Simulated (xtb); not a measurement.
Geometry relaxation, with input and output: C$_{3}$H$_{4}$F$_{2}$O (part 1 of 3)

- system: C$_{3}$H$_{4}$F$_{2}$O
- method: GFN-FF, ALPB solvent dmso (xtb 6.7.1)

The input holds or restrains some coordinates.

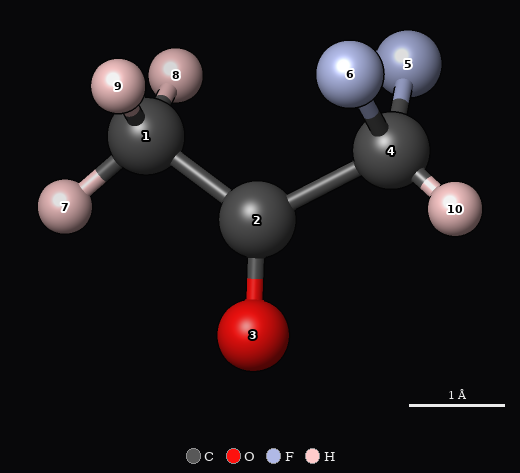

**Figure 1.** The starting structure (ball-and-stick view, seen at a tilt; atoms are numbered from 1 in the order of the input).

Input (struc.tmol):
```
$coord
     -0.959523557588     -1.818627068913      1.340435652529  c
      1.177951331155     -0.471344938635      0.038043966341  c
      3.343762663136     -1.264986447277      0.013611697276  o
      0.487893270308      2.015564876991     -1.597727533575  c
     -1.573009915865      1.294443498107     -3.113185840314  f
     -0.622184767629      3.448396798657      0.393091379814  f
     -0.023852123145     -3.575671742876      2.248105125257  h
     -2.392260992948     -2.257686036708     -0.132466021884  h
     -1.595977647183     -0.591450261938      2.917929888487  h
      1.973539257705      2.906663341332     -2.183809083592  h
$end
```

File xtb.inp:
```
$opt
   exact rf
$constrain
   force constant=0.5
   dihedral: 5, 4, 2, 3, 182.9
$end
```

Launch command:
```bash
xtb struc.tmol --chrg 0 --input xtb.inp --alpb dmso bar1M --gfnff --dipole --opt | tee struc.out
```

Output:
```
* xtb version 6.7.1
   ID    Z sym.   atoms
    1    6 c      1, 2, 4
    2    8 o      3
    3    9 f      5, 6
    4    1 h      7-10
constraining angle 5 4 2 3 to  182.9000000°, actual value:  126.5418512°

           -------------------------------------------------
          |                Calculation Setup                |
           -------------------------------------------------

          program call               : xtb struc.tmol --chrg 0 --input xtb.inp --alpb dmso bar1M --gfnff --dipole --opt
          coordinate file            : struc.tmol
          omp threads                :                     1

          ==================== Thresholds ====================
          CN  :   150.00000
          rep :   500.00000
          disp:  2500.00000
          HB1 :   250.00000
          HB2 :   450.00000

          Pauling EN used:
          Z : 1  EN :  2.20
          Z : 6  EN :  2.55
          Z : 8  EN :  3.44
          Z : 9  EN :  3.98
          electric field strengths (au): 0.000

           -------------------------------------------------
          |           Force Field Initialization            |
           -------------------------------------------------

          distances ...
          ----------------------------------------
          generating topology and atomic info file ...
          pair mat ...
          computing topology distances matrix with Floyd-Warshall algo ...
          making topology EEQ charges ...
          #fragments for EEQ constrain: 1
          ----------------------------------------
          generating topology and atomic info file ...
          pair mat ...
          computing topology distances matrix with Floyd-Warshall algo ...
          making topology EEQ charges ...
          #fragments for EEQ constrain: 1
          rings ...
          # BATM   42
          # H in HB   4

  atom   neighbors  erfCN metchar sp-hybrid imet pi  qest     coordinates
    1  c       4    3.47   0.00         3    0    0  -0.063   -0.959524   -1.818627    1.340436
    2  c       3    2.78   0.00         2    0    1   0.154    1.177951   -0.471345    0.038044
    3  o       1    0.98   0.00         2    0    1  -0.327    3.343763   -1.264986    0.013612
    4  c       4    3.48   0.00         3    0    0   0.168    0.487893    2.015565   -1.597728
    5  f       1    0.98   0.00         0    0    0  -0.197   -1.573010    1.294443   -3.113186
    6  f       1    0.98   0.00         0    0    0  -0.197   -0.622185    3.448397    0.393091
    7  h       1    0.96   0.01         0    0    0   0.117   -0.023852   -3.575672    2.248105
    8  h       1    0.97   0.01         0    0    0   0.117   -2.392261   -2.257686   -0.132466
    9  h       1    0.97   0.01         0    0    0   0.117   -1.595978   -0.591450    2.917930
   10  h       1    0.98   0.00         0    0    0   0.114    1.973539    2.906663   -2.183809

          #atoms :   10
          #bonds :   9
          #angl  :   15
          #tors  :   13
          #nmol  :   1
          #optfrag :   1
           -------------------------------------------------
          |                   G F N - F F                   |
          |          A general generic force-field          |
          |                  Version 1.0.3                  |
           -------------------------------------------------
      * Solvation model:               ALPB
        Solvent                        dmso
        Parameter file                 internal GFN-FF/ALPB
        Dielectric constant                4.6680E+01
        Reference state                gsolv [1 bar gas/1 M solution]
        Free energy shift                  9.8595E-03 Eh       6.1869E+00 kcal/mol
        Temperature                        2.9815E+02 K
        Density                            1.1000E+00 kg/L
        Solvent mass                       7.8130E+01 g/mol
        Interaction kernel             P16
        Born radius scaling (c1)           2.0404E+00
        Born radii integrator          GBOBC
        Born offset                        0.0000E+00 a0       0.0000E+00 AA
        H-bond correction              true
        Ion screening                  false
        Surface tension                    1.0000E-05 Eh       1.5569E+01 dyn/cm
        Grid points                               230 per atom
          Number of HB bonds (bound hydrogen)     72
          Number of HB bonds (unbound hydrogen)   0
          Number of XB bonds                      0

 E+G (total)                   0 d,  0 h,  0 min,  0.000 sec
 distance/D3 list               ...        0 min,  0.000 sec (  0.424%)
 non bonded repulsion           ...        0 min,  0.000 sec (  5.149%)
 dCN                            ...        0 min,  0.000 sec (  1.941%)
 EEQ energy and q               ...        0 min,  0.000 sec (  4.342%)
 D3                             ...        0 min,  0.000 sec (  5.531%)
 EEQ gradient                   ...        0 min,  0.000 sec (  5.494%)
 bonds                          ...        0 min,  0.000 sec (  4.151%)
 bend and torsion               ...        0 min,  0.000 sec (  6.690%)
 bonded ATM                     ...        0 min,  0.000 sec (  3.304%)
 HB/XB (incl list setup)        ...        0 min,  0.000 sec (  5.778%)
 GBSA                           ...        0 min,  0.000 sec ( 58.209%)

         :::::::::::::::::::::::::::::::::::::::::::::::::::::
         ::                     SUMMARY                     ::
         :::::::::::::::::::::::::::::::::::::::::::::::::::::
         :: total energy              -1.244604629874 Eh    ::
         :: total w/o Gsolv           -1.234366191261 Eh    ::
         :: total w/o Gsasa/hb        -1.239628808582 Eh    ::
         :: gradient norm              0.418502295685 Eh/a0 ::
         ::.................................................::
         :: bond energy               -1.453757419657 Eh    ::
         :: angle energy               0.011450432376 Eh    ::
         :: torsion energy             0.002451015827 Eh    ::
         :: repulsion energy           0.084757319249 Eh    ::
         :: electrostat energy        -0.098402800100 Eh    ::
         :: dispersion energy         -0.003720041922 Eh    ::
         :: HB energy                  0.000000000000 Eh    ::
         :: XB energy                  0.000000000000 Eh    ::
         :: bonded atm energy         -0.000144796560 Eh    ::
         :: external energy            0.000000000000 Eh    ::
         :: -> Gsolv                  -0.010238438613 Eh    ::
         ::    -> Gborn               -0.005262617320 Eh    ::
         ::    -> Gsasa               -0.011617344424 Eh    ::
         ::    -> Ghb                 -0.003217988411 Eh    ::
         ::    -> Gshift               0.009859511543 Eh    ::
         :: add. restraining           0.223000099526 Eh    ::
         :: total charge               0.000000000000 e     ::
         :::::::::::::::::::::::::::::::::::::::::::::::::::::

      -----------------------------------------------------------
     |                   =====================                   |
     |                        A N C O P T                        |
     |                   =====================                   |
     |               Approximate Normal Coordinate               |
     |                Rational Function Optimizer                |
      -----------------------------------------------------------
      -----------------------------------------------------------
     |                   =====================                   |
     |                        A N C O P T                        |
     |                   =====================                   |
     |               Approximate Normal Coordinate               |
     |                Rational Function Optimizer                |
      -----------------------------------------------------------

          ...................................................
          :                      SETUP                      :
          :.................................................:
          :   optimization level            normal          :
          :   max. optcycles                   200          :
          :   ANC micro-cycles                  20          :
          :   degrees of freedom                24          :
          :.................................................:
          :   RF solver                   davidson          :
          :   write xtbopt.log                true          :
          :   linear?                        false          :
          :   energy convergence         0.5000000E-05 Eh   :
          :   grad. convergence          0.1000000E-02 Eh/α :
          :   maxmium RF displ.          1.0000000          :
          :   Hlow (freq-cutoff)         0.1000000E-01      :
          :   Hmax (freq-cutoff)         5.0000000          :
          :   S6 in model hess.         20.0000000          :
          ...................................................

generating ANC from exact Hessian ...
Using GFN-FF Lindh-Hessian
 Shifting diagonal of input Hessian by    2.3000725823633317E-002
 Lowest  eigenvalues of input Hessian
    0.010000    0.000000    0.000000    0.000000    0.000000    0.000000
    0.000000    0.040293    0.050108    0.073847    0.101726    0.123909
    0.138868    0.157748    0.231403    0.234236    0.262258    0.327641
 Highest eigenvalues
    1.275162    1.395337    1.646953    1.778698    2.205097    2.586648

........................................................................
.............................. CYCLE    1 ..............................
........................................................................
     iter. time                 ...        0 min,  0.000 sec
 * total energy  :    -1.2446046 Eh     change        0.0000000E+00 Eh
   gradient norm :     0.4184018 Eh/α   predicted     0.0000000E+00 (   0.00%)
   displ. norm   :     0.5957176 α      lambda       -0.2291236E+00
   maximum displ.:     0.3707112 α      in ANC's #15, #7, #13, ...

........................................................................
.............................. CYCLE    2 ..............................
........................................................................
     iter. time                 ...        0 min,  0.000 sec
 * total energy  :    -1.4103164 Eh     change       -0.1657118E+00 Eh
   gradient norm :     0.1818631 Eh/α   predicted    -0.1552174E+00 (  -6.33%)
   displ. norm   :     0.5446708 α      lambda       -0.7506932E-01
   maximum displ.:     0.2924424 α      in ANC's #7, #3, #15, ...

........................................................................
.............................. CYCLE    3 ..............................
........................................................................
     iter. time                 ...        0 min,  0.000 sec
 * total energy  :    -1.4550759 Eh     change       -0.4475955E-01 Eh
   gradient norm :     0.0983891 Eh/α   predicted    -0.4866993E-01 (   8.74%)
   displ. norm   :     0.5985135 α      lambda       -0.2312849E-01
   maximum displ.:     0.4556466 α      in ANC's #1, #2, #3, ...

........................................................................
.............................. CYCLE    4 ..............................
........................................................................
     iter. time                 ...        0 min,  0.000 sec
 * total energy  :    -1.4704467 Eh     change       -0.1537076E-01 Eh
   gradient norm :     0.0676852 Eh/α   predicted    -0.1570678E-01 (   2.19%)
   displ. norm   :     0.4088111 α      lambda       -0.1193122E-01
   maximum displ.:     0.2662278 α      in ANC's #3, #7, #2, ...

........................................................................
.............................. CYCLE    5 ..............................
........................................................................
     iter. time                 ...        0 min,  0.000 sec
 * total energy  :    -1.4789810 Eh     change       -0.8534313E-02 Eh
   gradient norm :     0.0556097 Eh/α   predicted    -0.6962626E-02 ( -18.42%)
   displ. norm   :     0.3251861 α      lambda       -0.7217835E-02
   maximum displ.:     0.1832920 α      in ANC's #2, #3, #7, ...

........................................................................
.............................. CYCLE    6 ..............................
........................................................................
     iter. time                 ...        0 min,  0.000 sec
 * total energy  :    -1.4842387 Eh     change       -0.5257677E-02 Eh
   gradient norm :     0.0560204 Eh/α   predicted    -0.3990551E-02 ( -24.10%)
   displ. norm   :     0.3382951 α      lambda       -0.6155057E-02
   maximum displ.:     0.2366954 α      in ANC's #2, #3, #16, ...

........................................................................
.............................. CYCLE    7 ..............................
........................................................................
     iter. time                 ...        0 min,  0.000 sec
 * total energy  :    -1.4891753 Eh     change       -0.4936614E-02 Eh
   gradient norm :     0.0575994 Eh/α   predicted    -0.3429735E-02 ( -30.52%)
   displ. norm   :     0.4899938 α      lambda       -0.8306674E-02
   maximum displ.:     0.3428516 α      in ANC's #2, #1, #16, ...

........................................................................
.............................. CYCLE    8 ..............................
........................................................................
     iter. time                 ...        0 min,  0.000 sec
 * total energy  :    -1.4959387 Eh     change       -0.6763390E-02 Eh
   gradient norm :     0.0478544 Eh/α   predicted    -0.5150537E-02 ( -23.85%)
   displ. norm   :     0.5733423 α      lambda       -0.8201433E-02
   maximum displ.:     0.3655389 α      in ANC's #2, #1, #16, ...

........................................................................
.............................. CYCLE    9 ..............................
........................................................................
     iter. time                 ...        0 min,  0.000 sec
 * total energy  :    -1.5022987 Eh     change       -0.6359964E-02 Eh
   gradient norm :     0.0338584 Eh/α   predicted    -0.5448717E-02 ( -14.33%)
   displ. norm   :     0.4704474 α      lambda       -0.5392974E-02
   maximum displ.:     0.2772745 α      in ANC's #2, #1, #16, ...

........................................................................
.............................. CYCLE   10 ..............................
........................................................................
     iter. time                 ...        0 min,  0.000 sec
 * total energy  :    -1.5058400 Eh     change       -0.3541335E-02 Eh
   gradient norm :     0.0349359 Eh/α   predicted    -0.3293268E-02 (  -7.00%)
   displ. norm   :     0.5991800 α      lambda       -0.3971188E-02
   maximum displ.:     0.3881949 α      in ANC's #1, #2, #16, ...

........................................................................
.............................. CYCLE   11 ..............................
........................................................................
     iter. time                 ...        0 min,  0.000 sec
 * total energy  :    -1.5047240 Eh     change        0.1115975E-02 Eh
   gradient norm :     0.0605485 Eh/α   predicted    -0.2698440E-02 (-341.80%)
   displ. norm   :     0.1870645 α      lambda       -0.6590164E-02
   maximum displ.:     0.1376633 α      in ANC's #1, #2, #3, ...
```

Cost: the xtb run behind this (10 atoms in its input) took 0.02 s on one thread of Intel Xeon 6975P-C (Granite Rapids). The host was shared with other jobs.
